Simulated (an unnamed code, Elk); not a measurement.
# ZnPb: X-ray structure factors from the self-consistent density

Structure refinements treat a crystal as free atoms side by side. For a made-up structure of ZnPb (cell and positions from a PBE relaxation) the runs below show what the calculated density changes in F(hkl).

Program: Elk 11.2.3 (patched build). Level of theory: DFT, PBE, all-electron APW+lo, Dirac cores, scalar-relativistic bands, static density, no spin. Results are calculated unless marked as measured.

The structure was built from a prototype and need not be the compound's stable phase.

## Step 1: Set-up

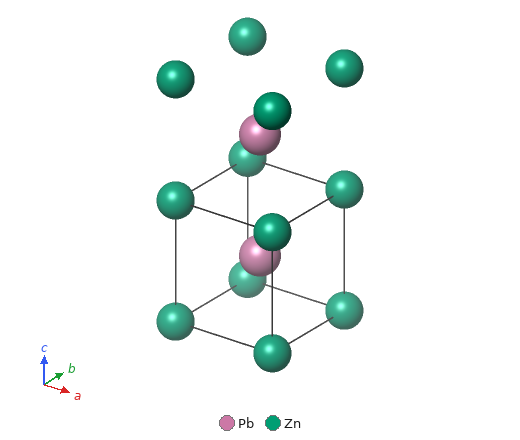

Start, viewed from a free direction; lead pink, zinc teal. 1×1×2 cells are drawn. Some periodic images of atoms are drawn too.

Structure file:

```cif
data_structure
_symmetry_space_group_name_H-M 'P4/mmm'
_symmetry_Int_Tables_number 123
_cell_length_a 3.5310
_cell_length_b 3.5310
_cell_length_c 3.9481
_cell_angle_alpha 90.000
_cell_angle_beta 90.000
_cell_angle_gamma 90.000
_cell_volume 49.22
loop_
_atom_site_label
_atom_site_type_symbol
_atom_site_symmetry_multiplicity
_atom_site_Wyckoff_symbol
_atom_site_fract_x
_atom_site_fract_y
_atom_site_fract_z
_atom_site_occupancy
Pb1 Pb 1 d 0.50000 0.50000 0.50000 1
Zn1 Zn 1 a 0.00000 0.00000 0.00000 1
```

## Step 2: Ground state and structure factors

An all-electron density is needed, since X-rays see the cores too. Task 0 finds the density and task 195 Fourier-transforms it; tshift is off so that phases refer to the origin typed.

elk.in reads:

```
tasks
  0
  195

xctype
  20

spinpol
  .false.

rgkmax
  7.0

gmaxvr
  14.0

lmaxo
  7

lmaxapw
  8

swidth
  0.002

tshift
  .false.

ramdisk
  .false.

hmaxvr
  5.5

maxscl
  120

epspot
  1e-06

sppath
  './'

avec
  6.67259411923 0.00000000000 0.00000000000
  0.00000000000 6.67259411923 0.00000000000
  0.00000000000 0.00000000000 7.46088986670

atoms
  2
  'Pb.in'
  1
  0.5000000000 0.5000000000 0.5000000000   0.000000 0.000000 0.000000
  'Zn.in'
  1
  -0.0000000000 0.0000000000 0.0000000000   0.000000 0.000000 0.000000

ngridk
  6 6 6
```

Run with:

```console
$ OMP_NUM_THREADS=4 elk
```

Numbers of over 12 decimals in the logs are rounded to 6 here.

Log:

```text
┌─────────────────────────┐
│ Elk code version 11.2.3 │
└─────────────────────────┘

All units are atomic (Hartree, Bohr, etc.)

┌─────────────────────────────────────────────────┐
│ Ground-state run starting from atomic densities │
└─────────────────────────────────────────────────┘

Lattice vectors :
   6.672594119       0.000000000       0.000000000
   0.000000000       6.672594119       0.000000000
   0.000000000       0.000000000       7.460889867

Reciprocal lattice vectors :
  0.9416405666       0.000000000       0.000000000
   0.000000000      0.9416405666       0.000000000
   0.000000000       0.000000000      0.8421495853

Unit cell volume      :    332.1850216
Brillouin zone volume :   0.7467230529

Muffin-tin inner radius fraction :   0.1000000000E-01

Nuclei treated as point charges

Species : 1 (Pb)
 parameters loaded from : Pb.in
 name : lead
 nuclear charge    :   -82.00000000
 electronic charge :    82.00000000
 atomic mass :    377702.4943
 muffin-tin radius :    2.800000000
 number of radial points in muffin-tin :   1393
 inner part over the whole radius :   0.9993555083E-02
 number on inner part of muffin-tin    :   1001
 approximate nuclear radius :   0.1047603524E-03
 number of mesh points to nuclear radius :    525
 atomic positions (lattice), magnetic fields (Cartesian) :
  1 :   0.50000000  0.50000000  0.50000000    0.00000000  0.00000000  0.00000000

Species : 2 (Zn)
 parameters loaded from : Zn.in
 name : zinc
 nuclear charge    :   -30.00000000
 electronic charge :    30.00000000
 atomic mass :    119233.3130
 muffin-tin radius :    2.400000000
 number of radial points in muffin-tin :    993
 inner part over the whole radius :   0.9843840322E-02
 number on inner part of muffin-tin    :    701
 approximate nuclear radius :   0.7484757725E-04
 number of mesh points to nuclear radius :    337
 atomic positions (lattice), magnetic fields (Cartesian) :
  1 :   0.00000000  0.00000000  0.00000000    0.00000000  0.00000000  0.00000000

Total number of atoms per unit cell :    2
Total muffin-tin volume :    149.8581584
 ratio of muffin-tin to unit cell volume :   0.4511285838

Spin treatment :
 spin-unpolarised

Number of Bravais lattice symmetries :   16
Number of crystal symmetries         :   16
Crystal has inversion symmetry
Real symmetric eigensolver will be used

k-point grid :      6     6     6
k-point offset :    0.000000000       0.000000000       0.000000000
k-point set is reduced with full crystal symmetry group
Total number of k-points :       40

Muffin-tin radius times maximum |G+k| :    7.000000000
 using average radius
Maximum |G+k| for APW functions       :    2.692307692
Maximum (1/2)|G+k|²                   :    3.624260355
Maximum |G| for potential and density :    14.00000000
Constant for pseudocharge density :   10
 order of it for each species :   17  17
 order of it for pair densities of each species (exact exchange by exxq0 0: 18) :   11   8
Radial integration step length :    1

G-vector grid sizes :     30    30    35
Number of G-vectors :    15353

Maximum angular momentum used for
 APW functions            :    8
 outer part of muffin-tin :    7
 inner part of muffin-tin :    2

Total nuclear charge    :   -112.0000000
Total core charge       :    80.00000000
Total valence charge    :    32.00000000
Total excess charge     :    0.000000000
Total electronic charge :    112.0000000

Effective Wigner radius, rₛ :   0.8913011592

Number of empty states         :      8
Total number of valence states :     25
Total number of core states    :     80

Third-order local-orbitals added for an l without core states : T
Total number of local-orbitals :     37

Exchange-correlation functional :     20     0     0
 Perdew-Burke-Ernzerhof, Phys. Rev. Lett. 77, 3865 (1996)
 gradient requirement :    1
 generalised gradient approximation (GGA)

Smearing type :    3
 Fermi-Dirac
Smearing width :   0.2000000000E-02
Effective electronic temperature (K) :    631.5500496

Mixing type :    3
[...]
exchange                    :     -455.33648785213
 correlation                 :     -6.496656
 electron entropic           :    -0.41749020402505E-03
 total energy                :     -22725.242649735

Density of states at Fermi energy :    29.66606817
 (states/Hartree/unit cell)

Estimated indirect band gap :   0.3362254784E-02
 from k-point 9 to k-point 25
Estimated direct band gap   :   0.1434989365E-01
 at k-point 29

Charges :
 core                        :    80.00000000
 valence                     :    32.00000000
 interstitial                :    3.010448635
 muffin-tins (core leakage)
  species : 1 (Pb)
   atom 1                    :    80.29015390     (  0.1224211603E-02)
  species : 2 (Zn)
   atom 1                    :    28.69939746     (  0.8241883139E-04)
 total in muffin-tins        :    108.9895514
 total calculated charge     :    111.9985995
 total charge                :    112.0000000
 error                       :   0.1400505312E-02

RMS change in Kohn-Sham potential (target) :   0.1441683036     (  0.1000000000E-05)
Absolute change in total energy (target)   :   0.1059769162     (  0.1000000000E-03)

[... loops 3 to 14 left out ...]

┌──────────────────┐
│ Loop number : 15 │
└──────────────────┘

Energies :
 Fermi                       :     0.204476
 sum of occupied eigenvalues :     -13975.992913926
 electron kinetic            :      26199.208756961
 core electron kinetic       :      25856.125003496
 Coulomb                     :     -48461.980193645
 Coulomb potential           :     -39571.165998425
 nuclear-nuclear             :     -1844.0394648651
 electron-nuclear            :     -53698.164910392
 Hartree                     :      7080.2241816122
 Madelung                    :     -28676.397194432
 xc potential                :     -604.03567246177
 exchange                    :     -455.47973791860
 correlation                 :     -6.497117
 electron entropic           :    -0.41676971211463E-03
 total energy                :     -22724.748708112

Density of states at Fermi energy :    30.56371319
 (states/Hartree/unit cell)

Estimated indirect band gap :   0.6447151216E-03
 from k-point 40 to k-point 5
Estimated direct band gap   :   0.1219442599E-01
 at k-point 38

Charges :
 core                        :    80.00000000
 valence                     :    32.00000000
 interstitial                :    2.919349886
 muffin-tins (core leakage)
  species : 1 (Pb)
   atom 1                    :    80.31302179     (  0.1177648190E-02)
  species : 2 (Zn)
   atom 1                    :    28.76762833     (  0.7991259850E-04)
 total in muffin-tins        :    109.0806501
 total calculated charge     :    111.9986522
 total charge                :    112.0000000
 error                       :   0.1347755635E-02

RMS change in Kohn-Sham potential (target) :   0.8621754942E-07 (  0.1000000000E-05)
Absolute change in total energy (target)   :   0.2964448504E-04 (  0.1000000000E-03)

Convergence targets achieved

┌──────────────────┐
│ Loop number : 16 │
└──────────────────┘

Energies :
 Fermi                       :     0.204476
 sum of occupied eigenvalues :     -13975.992903968
 electron kinetic            :      26199.208768820
 core electron kinetic       :      25856.125013547
 Coulomb                     :     -48461.980195139
 Coulomb potential           :     -39571.165999433
 nuclear-nuclear             :     -1844.0394648651
 electron-nuclear            :     -53698.164912060
 Hartree                     :      7080.2241817852
 Madelung                    :     -28676.397195423
 xc potential                :     -604.03567335434
 exchange                    :     -455.47973792718
 correlation                 :     -6.497117
 electron entropic           :    -0.41676989343567E-03
 total energy                :     -22724.748697748

Density of states at Fermi energy :    30.56373091
 (states/Hartree/unit cell)

Estimated indirect band gap :   0.6447202235E-03
 from k-point 40 to k-point 5
Estimated direct band gap   :   0.1219441777E-01
 at k-point 38

Charges :
 core                        :    80.00000000
 valence                     :    32.00000000
 interstitial                :    2.919349662
 muffin-tins (core leakage)
  species : 1 (Pb)
   atom 1                    :    80.31302195     (  0.1177648040E-02)
  species : 2 (Zn)
   atom 1                    :    28.76762839     (  0.7991259336E-04)
 total in muffin-tins        :    109.0806503
 total calculated charge     :    111.9986522
 total charge                :    112.0000000
 error                       :   0.1347755470E-02

┌──────────────────────────────┐
│ Self-consistent loop stopped │
└──────────────────────────────┘

Warning : the lowest level lies among the core levels :   -2.744519512      -2.577277223

Warning : core states of species 1 leak from the muffin-tin :   0.1177648040E-02

Wrote STATE.OUT
```

The job ended after 11 s (4 threads of Intel Xeon Platinum 8488C (Sapphire Rapids), shared host; peak memory 0.16 GiB; 31 s of CPU time).

SFACRHO.OUT:

```text

h k l indices transformed by vhmat matrix:
   1.000000000       0.000000000       0.000000000    
   0.000000000       1.000000000       0.000000000    
   0.000000000       0.000000000       1.000000000    

      h      k      l  multipl.   |H|            Re(F)            Im(F)           |F|

      0      0      0      1   0.0000000       112.00000     -0.98732044E-17   112.00000    
      0      0     -1      2  0.84214959      -48.517818      0.23737336E-13   48.517818    
      1      0      0      4  0.94164057      -47.869442      0.90610379E-14   47.869442    
      0     -1      1      8   1.2632905       94.774350      0.24187127E-13   94.774350    
     -1     -1      0      4   1.3316809       93.537542      0.17075293E-13   93.537542    
      1      1     -1      8   1.5756236      -43.746567      0.37704485E-13   43.746567    
      0      0      2      2   1.6842992       87.399993      0.41868942E-13   87.399993    
      0     -2      0      4   1.8832811       84.099133      0.15502259E-13   84.099133    
      0      1     -2      8   1.9296504      -41.527057      0.47863747E-13   41.527057    
     -2      0     -1      8   2.0629987      -40.723816     -0.22414660E-13   40.723816    
     -1      2      0      8   2.1055723      -40.469161      0.74266049E-14   40.469161    
      1     -1     -2      8   2.1471464       79.869327     -0.38603841E-13   79.869327    
     -2      1      1     16   2.2677413       77.989278      0.20224817E-13   77.989278    
      0      0      3      2   2.5264488      -38.138792     -0.79091877E-13   38.138792    
      2      0      2      8   2.5265810       74.109958     -0.27523671E-13   74.109958    
      2      2      0      4   2.6633617       72.137033     -0.26797179E-13   72.137033    
      1      0     -3      8   2.6962252       71.665606     -0.35064775E-13   71.665606    
      1     -2      2     16   2.6963491      -37.274997     -0.41706737E-13   37.274997
```

Elk indexes on the primitive cell of elk.in and gives |H| = 4π sin θ/λ in inverse bohr. Below, one row stands for each form hkl of the conventional cell (m members, Friedel mates merged), F is for one primitive cell and the density is static (no thermal factor). Free-atom factors are Waasmaier and Kirfel's, and R is Σm||F|−|F'||/Σm|F|.

```csv
hkl,m,sin θ/λ (Å⁻¹),"abs F, DFT",neutral atoms,diff.
001,2,0.127,48.518,48.560,-0.042
100,4,0.142,47.869,47.902,-0.033
101,8,0.190,94.774,94.998,-0.223
110,4,0.200,93.537,93.782,-0.245
111,8,0.237,43.747,43.604,+0.142
002,2,0.253,87.400,87.637,-0.237
200,4,0.283,84.099,84.279,-0.180
102,8,0.290,41.527,41.368,+0.159
201,8,0.310,40.724,40.581,+0.143
210,8,0.317,40.469,40.337,+0.133
112,8,0.323,79.869,79.982,-0.112
211,16,0.341,77.989,78.084,-0.095
003,2,0.380,38.139,38.075,+0.064
202,8,0.380,74.110,74.168,-0.058
```

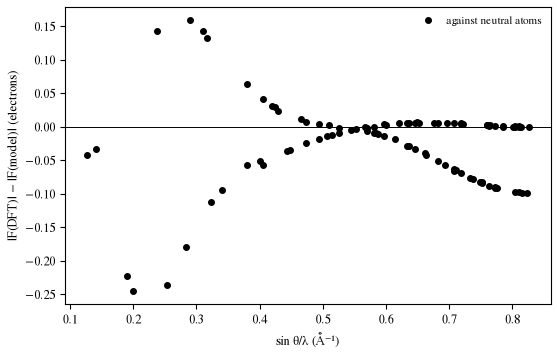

Difference between the calculated structure factors and the independent-atom ones.

## Step 3: The highest occupied states alone

An energy window below the Fermi level keeps the highest occupied states, to see at which angles they scatter; shallow core shells can lie inside it and anion s states outside. No new self-consistency is needed.

Changes to elk.in since step 2:

```diff
@@ -1,3 +1,2 @@
 tasks
-  0
   195
@@ -40,2 +39,5 @@
 
+wsfac
+  -0.163020 0.504480
+
 sppath
```

Run with:

```console
$ OMP_NUM_THREADS=4 elk
```

Log:

```text
┌─────────────────────────────────┐
│ Elk code version 11.2.3 started │
└─────────────────────────────────┘

Info(readinput): the functional depends on the density's gradient
 muffin-tin radial points multiplied by    2.00000
 (not where nrmtscf is given)

┌────────────────────┐
│ Current task : 195 │
└────────────────────┘

Info(sfacrho): density structure factors written to SFACRHO.OUT

 Energy window :  -0.1630200000      0.5044800000

┌──────────────────┐
│ Elk code stopped │
└──────────────────┘
```

Wall time 3.1 s (4 threads); peak memory 0.16 GiB.

States within 10 eV below the Fermi level hold 15.73 electrons; any levels below the window count with the cores, and a count that is not whole means the window cuts a band. Their amplitudes can exceed the total, where window and core parts have opposite phase:

```csv
hkl,sin θ/λ (Å⁻¹),"abs F, window","abs F, all"
001,0.127,8.216,48.518
100,0.142,8.095,47.869
101,0.190,8.038,94.774
110,0.200,7.676,93.537
111,0.237,6.665,43.747
002,0.253,6.221,87.400
200,0.283,5.617,84.099
102,0.290,5.683,41.527
201,0.310,5.320,40.724
210,0.317,5.207,40.469
```

(Part 1 of 2 ends here.)

[Logs are printed without paths, hosts, clocks, repeated set-up lines and the standing remarks that a program may print on its own settings, such as how far it seeks lower states.]

[Hosts, paths, dates, database ids (printed as entryN), source tags and the programs' standing remarks are cut or masked in the printed files.]
